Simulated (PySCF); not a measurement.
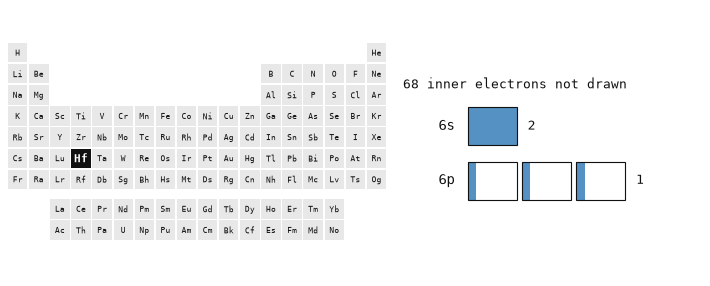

**Figure 1.** Left, the place of hafnium in the periodic table; right, the outer shells of the nominal configuration: a box for each of the 2l + 1 orbitals, shaded by the share of the shell that is filled, with the electron count at the right.

Atomic calculation, with input and output: Hf⁺

System: Hf⁺, configuration 1s2 2s2 2p6 3s2 3p6 3d10 4s2 4p6 4d10 4f14 5s2 5p6 6s2 6p1, multiplicity 2.
Method: unrestricted HF, aug-cc-pVTZ-PP with ECP60, scalar-relativistic core potential (PySCF).

The input:
```python
from pyscf import gto, scf, dft, mp, cc
mol = gto.M(atom="Hf 0 0 0", charge=1, spin=1, symmetry="D2h",
            basis="aug-cc-pVTZ-PP",
            ecp="aug-cc-pVTZ-PP")
mf = scf.UHF(mol)
mf.irrep_nelec = {'Ag': (2, 2), 'B1u': (1, 1), 'B2u': (2, 1), 'B3u': (1, 1)}
mf.kernel()
```

The script is an equivalent of what the driver set up; the driver started from orbitals of its own, so the log can be shorter than this script's would be, and it computed the properties (radii, ⟨L²⟩, response) afterwards. It held the occupations shell by shell, which the script's counts by irreducible representation don't always enforce.

Hardware: 1 CPU thread, shared host.

Log (extracts):
```
damping factor = 0
level_shift factor = 0
DIIS = <class 'pyscf.scf.diis.CDIIS'>
diis_start_cycle = 1
diis_space = 10
diis_damp = 0
SCF conv_tol = 1e-09
SCF conv_tol_grad = None
number electrons alpha = 6  beta = 5
cycle= 1 E= -47.5707786556707  delta_E= -0.00469  |g|= 0.0261  |ddm|= 0.0934
cycle= 2 E= -47.5746489946281  delta_E= -0.00387  |g|= 0.0273  |ddm|= 0.0876
cycle= 3 E= -47.5745239371927  delta_E= 0.000125  |g|= 0.0272  |ddm|= 0.00271
cycle= 4 E= -47.5555438844776  delta_E= 0.019  |g|= 0.0546  |ddm|= 0.675
cycle= 5 E= -47.5553010857449  delta_E= 0.000243  |g|= 0.0547  |ddm|= 0.0429
cycle= 6 E= -47.5553414045954  delta_E= -4.03e-05  |g|= 0.0556  |ddm|= 0.0249
cycle= 7 E= -47.5556560476933  delta_E= -0.000315  |g|= 0.0514  |ddm|= 0.0145
cycle= 8 E= -47.5569045119861  delta_E= -0.00125  |g|= 0.0311  |ddm|= 0.0585
cycle= 9 E= -47.557457933455  delta_E= -0.000553  |g|= 0.0235  |ddm|= 0.0313
cycle= 10 E= -47.5582954243327  delta_E= -0.000837  |g|= 0.0155  |ddm|= 0.0698
cycle= 11 E= -47.5587249535233  delta_E= -0.00043  |g|= 0.00598  |ddm|= 0.0675
cycle= 12 E= -47.5587999615224  delta_E= -7.5e-05  |g|= 0.000243  |ddm|= 0.0395
cycle= 13 E= -47.5587997198223  delta_E= 2.42e-07  |g|= 0.000183  |ddm|= 0.00238
cycle= 14 E= -47.558799771455  delta_E= -5.16e-08  |g|= 1.61e-05  |ddm|= 0.00109
cycle= 15 E= -47.5587997688556  delta_E= 2.6e-09  |g|= 2.89e-06  |ddm|= 0.000281
cycle= 16 E= -47.5587997687799  delta_E= 7.58e-11  |g|= 1.7e-06  |ddm|= 4.74e-05
converged SCF energy = -47.5587997687799  <S^2> = 1.0251969  2S+1 = 2.2584923
```

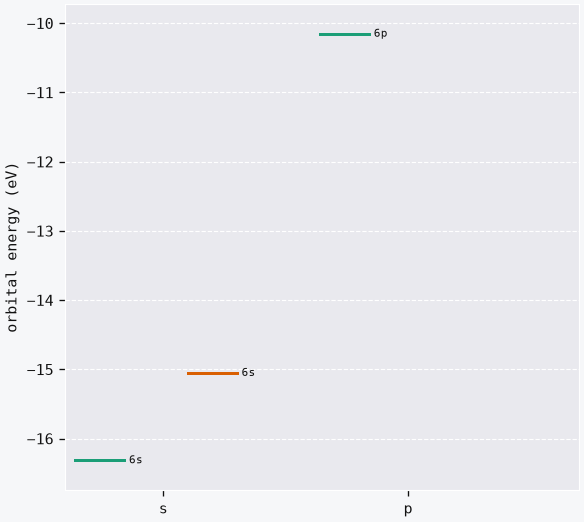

**Figure 2.** Orbital energies of the mean field, from the top down to −16.3 eV, by angular momentum, α spin at the left of each column and β at the right; ×n counts the orbitals under one label. The highest filled orbital is 6p α at −10.2 eV, the lowest empty one d α at −7.53 eV.

Results in brief:

```tsv
quantity	value
outcome	converged
total energy (valence electrons, under a core potential)	−47.558800 hartree
⟨S²⟩	1.025
⟨L²⟩	3.11
SCF iterations	16
CPU time	11 s (integrals apart)
```

Notes:

This is not the ground configuration of the species. ⟨S²⟩ is 1.03 where a pure state of this multiplicity has 0.75, so the determinant is spin-contaminated. ⟨L²⟩ departs from that of the intended term, so the determinant mixes terms. Limits: unstable response matrix: no polarizability.
